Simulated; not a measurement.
C2H7IOSi: several calculations on one system

## 1. Relaxation

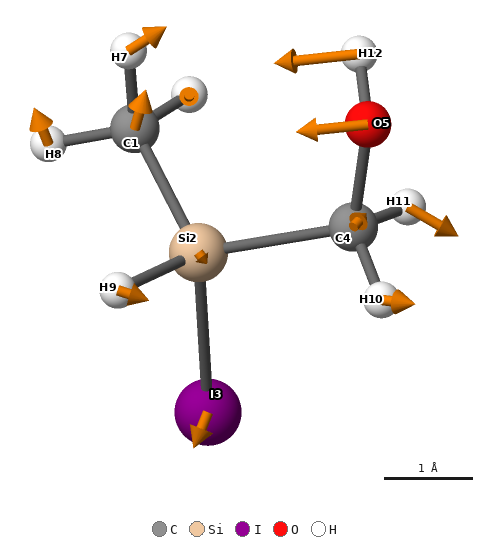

This is a relaxation of C2H7IOSi. The starting structure is drawn; orange arrows show the displacements, magnified 5 times. The two geometries are superimposed by the best rigid fit.

A ball-and-stick model, seen at a tilt.

The run was meant to prepare an end point of a later path (torsion) calculation, from a guessed geometry; whether the relaxed structure still is that end point isn't judged here.

Theory: RKS PBE-D4/def2-SVP. Set-up: no spin polarisation; force threshold 0.015 eV/Å; at most 40 steps.

> Describe the change and its energy.

The atom that moves furthest after the best rigid fit is an H atom (0.20 Å). By element the largest moves are H 0.20 Å, O 0.17 Å, C 0.10 Å, I 0.09 Å, Si 0.03 Å. Near-neighbour distances that change, for instance: C–H 1.022 → 1.110 Å, C–Si 1.811 → 1.885 Å, C–H 1.053 → 1.108 Å, I–Si 2.445 → 2.488 Å. Bond angles that change, for instance: O–C–H 103.7° → 113.4°, Si–C–O 115.4° → 109.0°, H–C–H 112.6° → 106.2°. Over 6 accepted moves (7 points after the start) the energy falls by 11.1 kcal/mol. Largest force component: 4.9 eV/Å at the start, 0.0043 eV/Å at the end. The line search rejected the trial step at point 6 of the run, counted from 0. The run took 35 s on 2 threads of Intel(R) Xeon(R) Platinum 8259CL CPU @ 2.50GHz (Skylake/Cascade Lake), with other jobs on the host, peak memory 0.2 GiB.

## 2. Relaxation

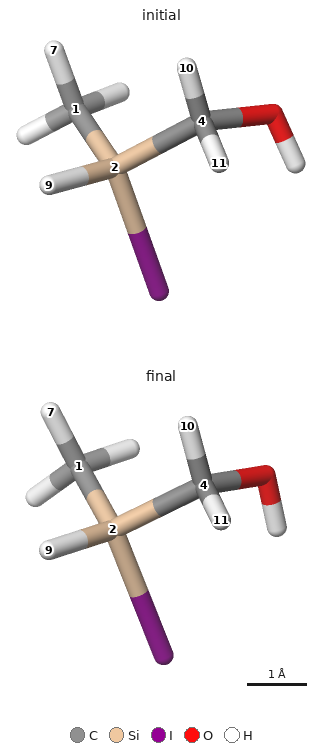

The structure of C2H7IOSi before (top) and after (bottom) a relaxation, at one scale.

The picture is a stick view, seen at a tilt.

The run was meant to prepare an end point of a later path (torsion) calculation, from a guessed geometry; whether the relaxed structure still is that end point isn't judged here.

All numbers below come from RKS PBE-D4/def2-SVP. (no spin polarisation; force threshold 0.015 eV/Å; at most 40 steps)

Summarise the run.

Answer. The largest move after the best rigid fit is that of an H atom, 0.43 Å. By element the largest moves are H 0.43 Å, O 0.17 Å, I 0.14 Å, C 0.09 Å, Si 0.08 Å. Near-neighbour distances that change, for instance: C–H 1.022 → 1.113 Å, C–Si 1.811 → 1.878 Å, C–H 1.053 → 1.107 Å, I–Si 2.445 → 2.499 Å. Bond angles that change, for instance: O–C–H 103.7° → 113.5°, H–C–H 112.6° → 106.2°, H–C–H 103.4° → 108.5°. Over 6 geometry steps the energy falls by 0.512 eV. Largest force component: 4.4 eV/Å at the start, 0.011 eV/Å at the end.

## 3. Path

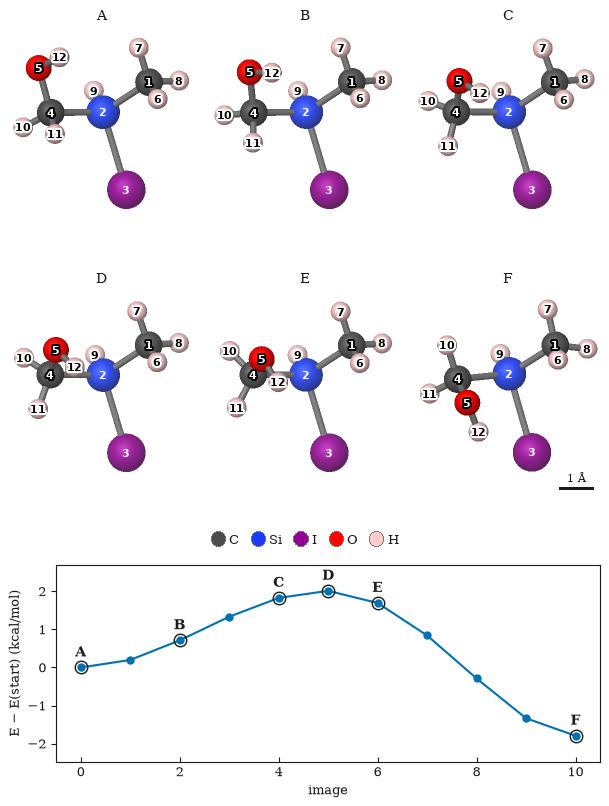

A nudged-elastic-band calculation for C2H7IOSi. Images are numbered from 0 (start) to 10 (end). Frames A to F are images 0, 2, 4, 5, 6, 10. A ball-and-stick model, seen from a free direction.

Level of theory: RKS PBE-D4/def2-SVP. Run with 9 movable images; climbing image; force threshold 0.05 eV/Å; iteration limit 26; starting path through a guess of the saddle point.

### Describe the mechanism and the energy profile.

The motion is a rotation about the Si2–C4 bond by about 120°. No bond forms or breaks between the ends. Among the angles between lasting bonds that change up to the highest image: Si2–C4–O5 109.0° → 112.2°. The highest point, image 5, lies 2.01 kcal/mol above the start and 3.81 kcal/mol above the end; the end is at −1.79 kcal/mol relative to the start. The band converged in 6 iterations. The largest component of the band force went from 7.6 to 0.044 eV/Å. The climbing image converged on the top of the path. Its vibrational analysis gives one imaginary mode (82i cm⁻¹), as a transition state must have.
